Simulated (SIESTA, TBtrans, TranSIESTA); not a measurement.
# Transport through In chain with one C atom in line, part 2 of 3

Aim: how much does the transmission of In chain with one C atom in line hang on the level of theory, and what does each level cost? The current runs along the third cell vector; the first and last atoms are layers of the leads.

SIESTA 5.4.2, TranSIESTA 5.4.2 and TBtrans 5.4.2; PBE, numerical atomic orbitals (DZP), PseudoDojo norm-conserving files converted to PSML; other levels are named step by step (the session's first sound run).

So far. Step 2 (Bulk run of the lead): SIESTA lists orbital radii in bohr. The longest on the lead's atoms, 8.35 bohr, is 4.42 Å, so two such orbitals overlap up to 8.83 Å; the nearest atoms of layers two apart are 11.80 Å apart. The projectors of the pseudopotentials let the Hamiltonian reach a little farther than the overlap. Step 3 (Self-consistent junction, 0 V, case PBE, DZP): The open region is not held to a fixed charge; it ends 0.0082 electron over neutrality, which is small.

## (4) Transmission at zero bias, case PBE, DZP

This step: PBE, numerical atomic orbitals (DZP), PseudoDojo norm-conserving files converted to PSML; open system by non-equilibrium Green functions (TBtrans 5.4.2).

With the Hamiltonian fixed, the transmission follows on an energy grid along the real axis; no further self-consistency is needed.

The input, TBT.fdf:

```
TS.Voltage 0 eV
%block TBT.k
  1 0 0 0.0
  0 1 0 0.0
  0 0 1 0.0
%endblock TBT.k
%block TBT.Contour.line
  from -2.0125 eV to 2.0125 eV
  delta 0.025 eV
  method mid-rule
%endblock TBT.Contour.line
TBT.T.Bulk true
TBT.DOS.Gf true
TBT.T.Eig 3
TBT.Elecs.Eta 0.0001 eV
TBT.DOS.A true
TBT.Current.Orb true
%include DEV.fdf
```

On the command line:

```console
$ OMP_NUM_THREADS=1 mpirun -n 2 tbtrans TBT.fdf > dzp.tbt0.out
```

The program printed:

```text
[set-up: chosen lines alone; mixer, timer, moment and ruler lines and repeats of a warning are left out throughout]
                           *  WELCOME TO TBtrans  *
reinit: Reading from file TBT.fdf
reinit: System Label: DEV
tbt: Number of transport k-points = 1
tbt: Electronic temperature (reference)             =  300.0000 K
tbt: No applied bias
tbt:           >> Electrodes <<
tbt: >> Left
tbt:   Chemical shift                               =    0.000000 eV
tbt:   Electronic temperature                       =  300.000000 K
tbt:   Electrode self-energy imaginary Eta          =  0.1000E-03 eV
tbt: >> Right
tbt:   Chemical shift                               =    0.000000 eV
tbt:   Electronic temperature                       =  300.000000 K
tbt:   Electrode self-energy imaginary Eta          =  0.1000E-03 eV
ts:              >> TBtrans contour <<
 Left principal cell is perfect!
 Right principal cell is perfect!
Region (5): [A]-device
  [ 4 -- 8 ]
  [ 1 -- 3 ]
  [ 4 -- 5 ]
  [ 9 -- 11 ]
  [ 7 -- 8 ]
Region (2): [TRI] device region
tbt: [memory] sum of electrode and sparse: 837.082 kB
tbt: Estimated file size of DEV.TBT.nc: 4.174 MB
[...]
Currents (ensure entire Fermi function window):
Left -> Right, V [V] / I [A]:  0.00000     V /  0.00000     A
Left -> Right, V [V] / P [W]:  0.00000     V /  0.00000     W
```

Wall time 2.1 s (2 MPI ranks of Arm Neoverse V2, shared host); peak memory 0.18 GiB.

This step gave:

* transmission at the Fermi level: 1.294
* open channels of the lead: 2.998
* conductance: 1.271 G₀
* thermopower: -6.271 μV/K

One spin; set to 0 where a lead has no channel. Table of transmission by energy, zero at the Fermi level:

```tsv
energy (eV)	transmission
-2.000	0.233
-1.800	0
-1.600	0
-1.400	0
-1.200	0.585
-1.000	0.643
-0.800	0.638
-0.600	0.628
-0.400	0.617
-0.200	0.606
0.000	1.29
0.050	1.31
0.200	1.26
0.400	1.17
0.600	1.12
0.800	1.09
1.000	1.10
1.200	1.13
1.400	1.20
1.600	1.28
1.800	1.40
2.000	1.55
```

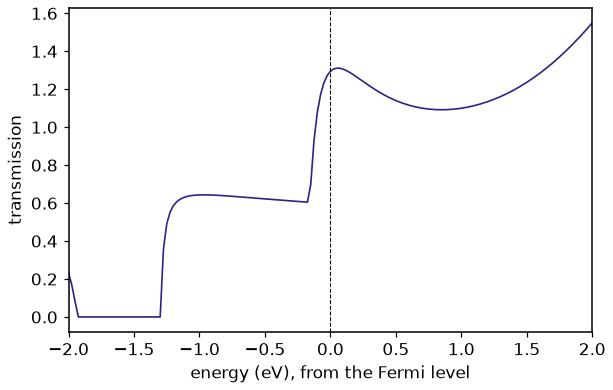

Transmission, plotted against energy.

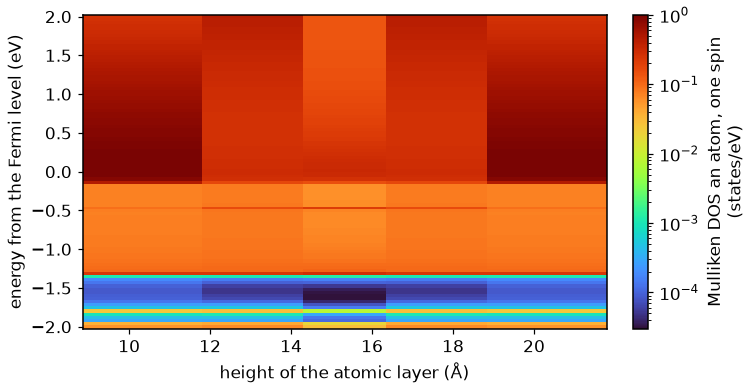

Mulliken DOS an atom, one spin over height of the atomic layer and energy from the Fermi level.

One spin. Table of open channels of the lead by energy, zero at the Fermi level:

```tsv
energy (eV)	open channels of the lead
-2.0000	1.000
-1.7500	8.7e-8
-1.5000	7.9e-8
-1.2500	1.000
-1.0000	1.000
-0.7500	1.000
-0.5000	1.000
-0.2500	1.000
0.0000	3.00
0.2500	3.00
0.5000	3.00
0.7500	3.00
1.0000	3.00
1.2500	3.00
1.5000	3.00
1.7500	3.00
2.0000	3.00
```

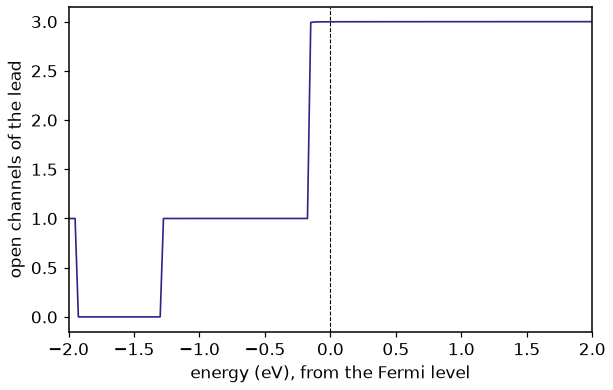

Open channels of the lead against energy.

The density of states, device has structure finer than the step of the table below, so its rows give means over 0.2 eV, whole bins alone (the curve runs from -2 to 2 eV). Peaks (eV: height): -1.32: 1.24, 0.05: 2.94.

One spin; device region. Density of states, device against energy, zero at the Fermi level; means over each step:

```tsv
energy (eV)	density of states, device (states/eV)
-1.8	0.0192
-1.6	3.8e-4
-1.4	0.157
-1.2	0.452
-1.0	0.417
-0.8	0.391
-0.6	0.379
-0.4	0.413
-0.2	0.872
0.0	2.87
0.2	2.84
0.4	2.63
0.6	2.41
0.8	2.20
1.0	2.02
1.2	1.86
1.4	1.72
1.6	1.62
1.8	1.56
```

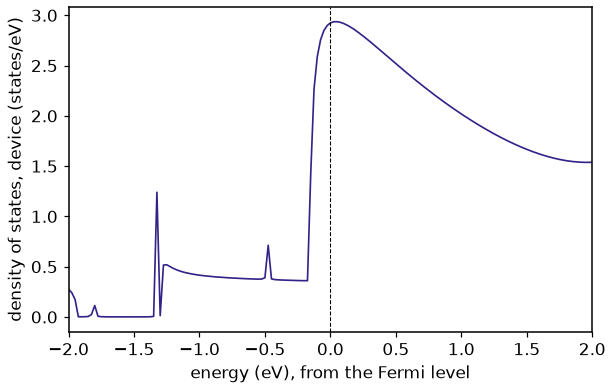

Density of states, device against energy.

Table of eigenchannel transmission by energy, zero at the Fermi level:

```tsv
energy (eV)	channel 1	channel 2	channel 3
-2.000	0.233	1.1e-10	6.3e-12
-1.500	2.1e-7	1.1e-10	5.8e-12
-1.000	0.643	1.0e-10	4.0e-12
-0.500	0.622	1.2e-8	1.2e-8
0.000	0.596	0.349	0.349
0.500	0.576	0.282	0.282
1.000	0.559	0.271	0.271
1.500	0.544	0.346	0.346
2.000	0.532	0.509	0.509
```

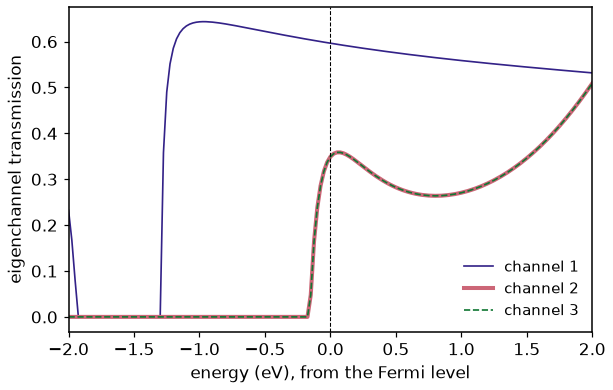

Eigenchannel transmission, plotted against energy.

The conductance is 1.27 G0. The largest eigenchannels at the Fermi level pass 0.60, 0.35 and 0.35. By hand: With G0 = 2e²/h = 77.48 µS, G = 1.27 × 77.48 µS = 98.5 µS, a resistance of 10.2 kΩ. The shot noise follows from the channels: F = ΣT(1 − T)/ΣT = 0.695 / 1.29 = 0.54.

## (5) The junction at zero bias, case basis SZ

This step: PBE, numerical atomic orbitals (SZ), PseudoDojo norm-conserving files converted to PSML; open system by non-equilibrium Green functions (TranSIESTA 5.4.2).

Changed here: basis SZ. A smaller basis is cheaper as a rule and a larger one more complete; the conductance shows what that is worth. The electrode was run again at this level first.

The input, DEV.fdf:

```
SystemLabel DEV
NumberOfAtoms 11
NumberOfSpecies 2
%block ChemicalSpeciesLabel
  1 49 In
  2 6 C
%endblock ChemicalSpeciesLabel
LatticeConstant 1.0 Ang
%block LatticeVectors
  9.000000 0.000000 0.000000
  0.000000 9.000000 0.000000
  0.000000 0.000000 30.641400
%endblock LatticeVectors
AtomicCoordinatesFormat Ang
%block AtomicCoordinatesAndAtomicSpecies
  4.500000 4.500000 1.475000 1
  4.500000 4.500000 4.425000 1
  4.500000 4.500000 7.375000 1
  4.500000 4.500000 10.325000 1
  4.500000 4.500000 13.275000 1
  4.500000 4.500000 15.320700 2
  4.500000 4.500000 17.366400 1
  4.500000 4.500000 20.316400 1
  4.500000 4.500000 23.266400 1
  4.500000 4.500000 26.216400 1
  4.500000 4.500000 29.166400 1
%endblock AtomicCoordinatesAndAtomicSpecies
XC.Functional GGA
XC.Authors PBE
PAO.BasisSize SZ
PAO.EnergyShift 0.01 Ry
PAO.SplitNorm 0.15
Mesh.Cutoff 250 Ry
ElectronicTemperature 300 K
Spin non-polarized
MaxSCFIterations 200
SCF.MustConverge true
SCF.DM.Tolerance 0.002
SCF.H.Tolerance 0.03 eV
TS.SCF.DM.Tolerance 0.0001
TS.SCF.H.Tolerance 2.205e-04 Ry
SCF.Mixer.Method Pulay
SCF.Mixer.Weight 0.1
SCF.Mixer.History 10
WriteMullikenPop 1
%block kgrid.MonkhorstPack
  1 0 0 0.0
  0 1 0 0.0
  0 0 5 0.0
%endblock kgrid.MonkhorstPack
%block TS.Elecs
  Left
  Right
%endblock TS.Elecs
%block TS.Elec.Left
  HS ELEC.TSHS
  chemical-potential Left
  semi-inf-direction -A3
  electrode-position 1
  bulk true
  Eta 0.0001 eV
  Out-of-core true
  tbt.Out-of-core false
%endblock TS.Elec.Left
%block TS.Elec.Right
  HS ELEC.TSHS
  chemical-potential Right
  semi-inf-direction +A3
  electrode-position end -1
  bulk true
  Eta 0.0001 eV
  Out-of-core true
  tbt.Out-of-core false
%endblock TS.Elec.Right
%block TS.ChemPots
  Left
  Right
%endblock TS.ChemPots
%block TS.ChemPot.Left
  mu V/2
  contour.eq
    begin
      C-Left
      T-Left
    end
%endblock TS.ChemPot.Left
%block TS.Contour.C-Left
  part circle
  from -40.0 eV + V/2 to -10 kT + V/2
  points 25
  method g-legendre
%endblock TS.Contour.C-Left
%block TS.Contour.T-Left
  part tail
  from prev to inf
  points 10
  method g-fermi
%endblock TS.Contour.T-Left
%block TS.ChemPot.Right
  mu -V/2
  contour.eq
    begin
      C-Right
      T-Right
    end
%endblock TS.ChemPot.Right
%block TS.Contour.C-Right
  part circle
  from -40.0 eV - V/2 to -10 kT - V/2
  points 25
  method g-legendre
%endblock TS.Contour.C-Right
%block TS.Contour.T-Right
  part tail
  from prev to inf
  points 10
  method g-fermi
%endblock TS.Contour.T-Right
TS.Elecs.Neglect.Principal true
TS.Contours.Eq.Pole 2.5 eV
%block TS.Contours.nEq
  neq
%endblock TS.Contours.nEq
%block TS.Contour.nEq.neq
  part line
  from -|V|/2 - 5 kT to |V|/2 + 5 kT
  delta 0.02 eV
  method mid-rule
%endblock TS.Contour.nEq.neq
SaveElectrostaticPotential true
DM.UseSaveDM true
SolutionMethod transiesta
TS.Voltage 0 eV
TS.SCF.dQ.Converge false
TS.Contours.nEq.Eta 0.005 eV
```

On the command line:

```console
$ OMP_NUM_THREADS=1 mpirun -n 2 siesta DEV.fdf > sz.scf0.out
```

The program printed:

```text
[...]
initatomlists: Number of atoms, orbitals, and projectors:     11    94   188
siesta: k-grid: Number of k-points = 3
ts: Voltage                                         =    0.0000 Volts
Attempting to read DM, EDM from TSDE file... Failed...
Attempting to read DM from file... Failed...
InitMesh: MESH = 90 x 90 x 300 = 2430000
[...]
iscf     Eharris(eV)        E_KS(eV)     FreeEng(eV)     dDmax    Ef(eV) dHmax(eV)
[...]
ts-scf:    9   -22698.037267   -22698.099252   -22698.099252  0.002714 -3.241166  0.014823
[...]
ts-q:    55.356    38.348     0.639    38.348     0.639 -0.377E-02
ts-scf:   12   -22698.111550   -22698.109949   -22698.109949  0.000074 -3.241166  0.000512
[...]
SCF Convergence by DM+H criterion
max |DM_out - DM_in|         :     0.0000736560
max |H_out - H_in|      (eV) :     0.0005115346
     Q(TS) - Q(dev)          :    -0.0037651254
SCF cycle converged after 12 iterations
Total charge                  [Q]  :    133.99623
Excess charge                [dQ]  : -3.76513E-03
siesta:         Total =  -18211.090985
siesta:         Fermi =      -3.241166
dhscf: Vacuum level (max, mean) =    0.684011    0.096391 eV
Job completed
```

Wall time 34 s (2 MPI ranks); peak memory 0.66 GiB.

The open region is not held to a fixed charge; it ends 0.0038 electron under neutrality, which is small.

## (6) Transmission at zero bias, case basis SZ

This step: PBE, numerical atomic orbitals (SZ), PseudoDojo norm-conserving files converted to PSML; open system by non-equilibrium Green functions (TBtrans 5.4.2).

TBT.fdf is that of step 4.

On the command line:

```console
$ OMP_NUM_THREADS=1 mpirun -n 2 tbtrans TBT.fdf > sz.tbt0.out
```

The program printed:

```text
[set-up: chosen lines alone; mixer, timer, moment and ruler lines and repeats of a warning are left out throughout]
                           *  WELCOME TO TBtrans  *
reinit: Reading from file TBT.fdf
reinit: System Label: DEV
tbt: Number of transport k-points = 1
tbt: Electronic temperature (reference)             =  300.0000 K
tbt: No applied bias
tbt:           >> Electrodes <<
tbt: >> Left
tbt:   Chemical shift                               =    0.000000 eV
tbt:   Electronic temperature                       =  300.000000 K
[...]
tbt:   Electronic temperature                       =  300.000000 K
tbt:   Electrode self-energy imaginary Eta          =  0.1000E-03 eV
ts:              >> TBtrans contour <<
 Left principal cell is perfect!
 Right principal cell is perfect!
Region (5): [A]-device
  [ 4 -- 8 ]
  [ 1 -- 3 ]
  [ 4 -- 5 ]
  [ 9 -- 11 ]
  [ 7 -- 8 ]
Region (2): [TRI] device region
tbt: [memory] sum of electrode and sparse: 195.039 kB
tbt: Estimated file size of DEV.TBT.nc: 936.703 kB
[...]
Currents (ensure entire Fermi function window):
Left -> Right, V [V] / I [A]:  0.00000     V /  0.00000     A
Left -> Right, V [V] / P [W]:  0.00000     V /  0.00000     W
```

The job ended after 0.9 s (2 MPI ranks; peak memory 0.19 GiB).

One spin; set to 0 where a lead has no channel. Transmission against energy, zero at the Fermi level:

```tsv
energy (eV)	transmission
-2.0000	0.518
-1.7500	0.298
-1.5000	0
-1.2500	0
-1.0000	0.567
-0.7500	0.583
-0.5000	0.579
-0.2500	0.575
0.0000	1.36
0.0500	1.37
0.2500	1.30
0.5000	1.21
0.7500	1.18
1.0000	1.20
1.2500	1.27
1.5000	1.38
1.7500	1.53
2.0000	1.72
```

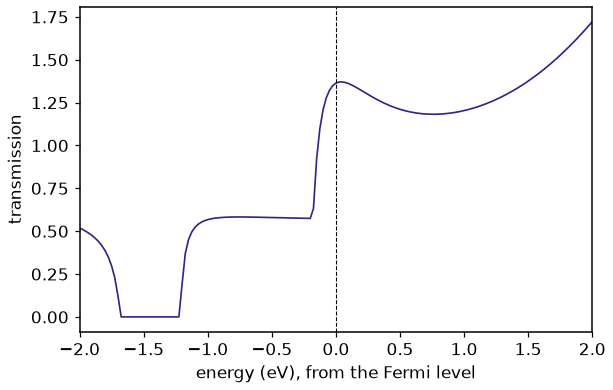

Transmission against energy.

The conductance is 1.35 G0, 5.8 % over that of the case PBE, DZP. The largest eigenchannels at the Fermi level pass 0.57, 0.40 and 0.40.

## (7) Self-consistent junction, 0 V, case basis DZ

This step: PBE, numerical atomic orbitals (DZ), PseudoDojo norm-conserving files converted to PSML; open system by non-equilibrium Green functions (TranSIESTA 5.4.2).

Changed here: basis DZ. A smaller basis is cheaper as a rule and a larger one more complete; the conductance shows what that is worth. The electrode was run again at this level first.

Edit DEV.fdf of step 5 so:

```diff
@@ -29,3 +29,3 @@
 XC.Authors PBE
-PAO.BasisSize SZ
+PAO.BasisSize DZ
 PAO.EnergyShift 0.01 Ry
```

On the command line:

```console
$ OMP_NUM_THREADS=1 mpirun -n 2 siesta DEV.fdf > dz.scf0.out
```

The program printed:

```text
[...]
initatomlists: Number of atoms, orbitals, and projectors:     11   138   188
siesta: k-grid: Number of k-points = 3
ts: Voltage                                         =    0.0000 Volts
Attempting to read DM, EDM from TSDE file... Failed...
Attempting to read DM from file... Failed...
InitMesh: MESH = 90 x 90 x 300 = 2430000
[...]
iscf     Eharris(eV)        E_KS(eV)     FreeEng(eV)     dDmax    Ef(eV) dHmax(eV)
[...]
ts-scf:   10   -22695.476810   -22695.423611   -22695.423611  0.001725 -3.139001  0.025558
[...]
ts-q:    55.319    38.310     0.671    38.310     0.671  0.453E-02
ts-scf:   13   -22695.425260   -22695.426343   -22695.426343  0.000072 -3.139001  0.000104
[...]
SCF Convergence by DM+H criterion
max |DM_out - DM_in|         :     0.0000720635
max |H_out - H_in|      (eV) :     0.0001036343
     Q(TS) - Q(dev)          :     0.0045325732
SCF cycle converged after 13 iterations
Total charge                  [Q]  :    134.00453
Excess charge                [dQ]  :  4.53257E-03
siesta:         Total =  -18213.162415
siesta:         Fermi =      -3.139001
dhscf: Vacuum level (max, mean) =    0.671850    0.064222 eV
Job completed
```

Run time: 36 s. Hardware: 2 MPI ranks; peak memory 0.69 GiB.

The open region is not held to a fixed charge; it ends 0.0045 electron over neutrality, which is small.

## (8) T(E) at 0 V, case basis DZ

This step: PBE, numerical atomic orbitals (DZ), PseudoDojo norm-conserving files converted to PSML; open system by non-equilibrium Green functions (TBtrans 5.4.2).

TBT.fdf is that of step 6.

On the command line:

```console
$ OMP_NUM_THREADS=1 mpirun -n 2 tbtrans TBT.fdf > dz.tbt0.out
```

The program printed:

```text
[set-up: chosen lines alone; mixer, timer, moment and ruler lines and repeats of a warning are left out throughout]
                           *  WELCOME TO TBtrans  *
reinit: Reading from file TBT.fdf
reinit: System Label: DEV
tbt: Number of transport k-points = 1
tbt: Electronic temperature (reference)             =  300.0000 K
tbt: No applied bias
tbt:           >> Electrodes <<
tbt: >> Left
tbt:   Chemical shift                               =    0.000000 eV
tbt:   Electronic temperature                       =  300.000000 K
[...]
tbt:   Chemical shift                               =    0.000000 eV
tbt:   Electronic temperature                       =  300.000000 K
tbt:   Electrode self-energy imaginary Eta          =  0.1000E-03 eV
ts:              >> TBtrans contour <<
 Left principal cell is perfect!
 Right principal cell is perfect!
Region (5): [A]-device
  [ 4 -- 8 ]
  [ 1 -- 3 ]
  [ 4 -- 5 ]
  [ 9 -- 11 ]
  [ 7 -- 8 ]
Region (2): [TRI] device region
tbt: [memory] sum of electrode and sparse: 419.758 kB
tbt: Estimated file size of DEV.TBT.nc: 2.008 MB
[...]
Currents (ensure entire Fermi function window):
Left -> Right, V [V] / I [A]:  0.00000     V /  0.00000     A
Left -> Right, V [V] / P [W]:  0.00000     V /  0.00000     W
```

It took 1.3 s on 2 MPI ranks; peak memory 0.19 GiB.

One spin; set to 0 where a lead has no channel. The transmission by energy, zero at the Fermi level:

```tsv
energy (eV)	transmission
-2.0000	0.560
-1.7500	0.402
-1.5000	0
-1.2500	0
-1.0000	0.613
-0.7500	0.613
-0.5000	0.603
-0.2500	0.592
0.0000	1.29
0.0750	1.31
0.2500	1.27
0.5000	1.19
0.7500	1.16
1.0000	1.17
1.2500	1.23
1.5000	1.33
1.7500	1.47
2.0000	1.66
```

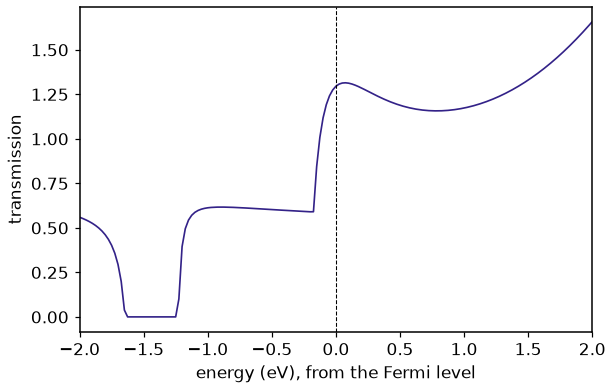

Transmission, plotted against energy.

The conductance is 1.28 G0, within 0.5 % of that of the case PBE, DZP. The largest eigenchannels at the Fermi level pass 0.58, 0.36 and 0.36.

## (9) The junction at zero bias, case basis SZP

This step: PBE, numerical atomic orbitals (SZP), PseudoDojo norm-conserving files converted to PSML; open system by non-equilibrium Green functions (TranSIESTA 5.4.2).

Changed here: basis SZP. A smaller basis is cheaper as a rule and a larger one more complete; the conductance shows what that is worth. The electrode was run again at this level first.

Edit DEV.fdf of step 7 so:

```diff
@@ -29,3 +29,3 @@
 XC.Authors PBE
-PAO.BasisSize DZ
+PAO.BasisSize SZP
 PAO.EnergyShift 0.01 Ry
```

On the command line:

```console
$ OMP_NUM_THREADS=1 mpirun -n 2 siesta DEV.fdf > szp.scf0.out
```

The program printed:

```text
[...]
initatomlists: Number of atoms, orbitals, and projectors:     11   149   188
siesta: k-grid: Number of k-points = 3
ts: Voltage                                         =    0.0000 Volts
Attempting to read DM, EDM from TSDE file... Failed...
Attempting to read DM from file... Failed...
InitMesh: MESH = 90 x 90 x 300 = 2430000
[...]
iscf     Eharris(eV)        E_KS(eV)     FreeEng(eV)     dDmax    Ef(eV) dHmax(eV)
[...]
ts-scf:    7   -22645.840635   -22645.842933   -22645.842933  0.000368 -3.471359  0.022148
[...]
ts-q:    55.407    38.380     0.602    38.380     0.602  0.410E-02
ts-scf:   10   -22645.858435   -22645.858126   -22645.858126  0.000065 -3.471359  0.002186
[...]
SCF Convergence by DM+H criterion
max |DM_out - DM_in|         :     0.0000654288
max |H_out - H_in|      (eV) :     0.0021855167
     Q(TS) - Q(dev)          :     0.0040983230
SCF cycle converged after 10 iterations
Total charge                  [Q]  :    134.00410
Excess charge                [dQ]  :  4.09832E-03
siesta:         Total =  -18217.460386
siesta:         Fermi =      -3.471359
dhscf: Vacuum level (max, mean) =    0.781804    0.123621 eV
Job completed
```

It took 39 s on 2 MPI ranks; peak memory 0.74 GiB.

The open region is not held to a fixed charge; it ends 0.0041 electron over neutrality, which is small.

## (10) T(E) at 0 V, case basis SZP

This step: PBE, numerical atomic orbitals (SZP), PseudoDojo norm-conserving files converted to PSML; open system by non-equilibrium Green functions (TBtrans 5.4.2).

TBT.fdf is that of step 8.

On the command line:

```console
$ OMP_NUM_THREADS=1 mpirun -n 2 tbtrans TBT.fdf > szp.tbt0.out
```

The program printed:

```text
[set-up: chosen lines alone; mixer, timer, moment and ruler lines and repeats of a warning are left out throughout]
                           *  WELCOME TO TBtrans  *
reinit: Reading from file TBT.fdf
reinit: System Label: DEV
tbt: Number of transport k-points = 1
tbt: Electronic temperature (reference)             =  300.0000 K
tbt: No applied bias
tbt:           >> Electrodes <<
tbt: >> Left
tbt:   Chemical shift                               =    0.000000 eV
tbt:   Electronic temperature                       =  300.000000 K
[...]
tbt:   Chemical shift                               =    0.000000 eV
tbt:   Electronic temperature                       =  300.000000 K
tbt:   Electrode self-energy imaginary Eta          =  0.1000E-03 eV
ts:              >> TBtrans contour <<
 Left principal cell is perfect!
 Right principal cell is perfect!
Region (5): [A]-device
  [ 4 -- 8 ]
  [ 1 -- 3 ]
  [ 4 -- 5 ]
  [ 9 -- 11 ]
  [ 7 -- 8 ]
Region (2): [TRI] device region
tbt: [memory] sum of electrode and sparse: 502.832 kB
tbt: Estimated file size of DEV.TBT.nc: 2.512 MB
[...]
Currents (ensure entire Fermi function window):
Left -> Right, V [V] / I [A]:  0.00000     V /  0.00000     A
Left -> Right, V [V] / P [W]:  0.00000     V /  0.00000     W
```

Wall time 1.4 s (2 MPI ranks); peak memory 0.19 GiB.

One spin; set to 0 where a lead has no channel. Transmission against energy, zero at the Fermi level:

```tsv
energy (eV)	transmission
-2.000	0.204
-1.800	0
-1.600	0
-1.400	0
-1.200	0.447
-1.000	0.595
-0.800	0.601
-0.600	0.594
-0.400	0.584
-0.200	0.575
0.000	1.32
0.050	1.33
0.200	1.26
0.400	1.15
0.600	1.08
0.800	1.06
1.000	1.06
1.200	1.09
1.400	1.14
1.600	1.22
1.800	1.33
2.000	1.47
```

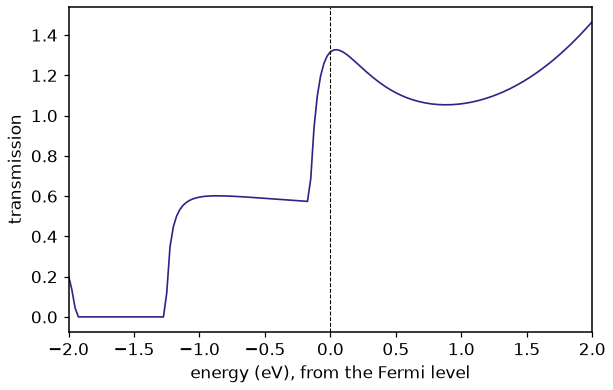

Transmission against energy.

The conductance is 1.29 G0, 1.6 % over that of the case PBE, DZP. The largest eigenchannels at the Fermi level pass 0.57, 0.38 and 0.38.

(Continued in part 3 of 3.)

[Logs are printed without paths, hosts, clocks, repeated set-up lines and the standing remarks that a program may print on its own settings, such as how far it seeks lower states.]

[Hosts, paths, dates, database ids (printed as entryN), source tags and the programs' standing remarks are cut or masked in the printed files.]

[The hand estimate by Mott's formula is printed only where it lies within 25 % of the full integral.]
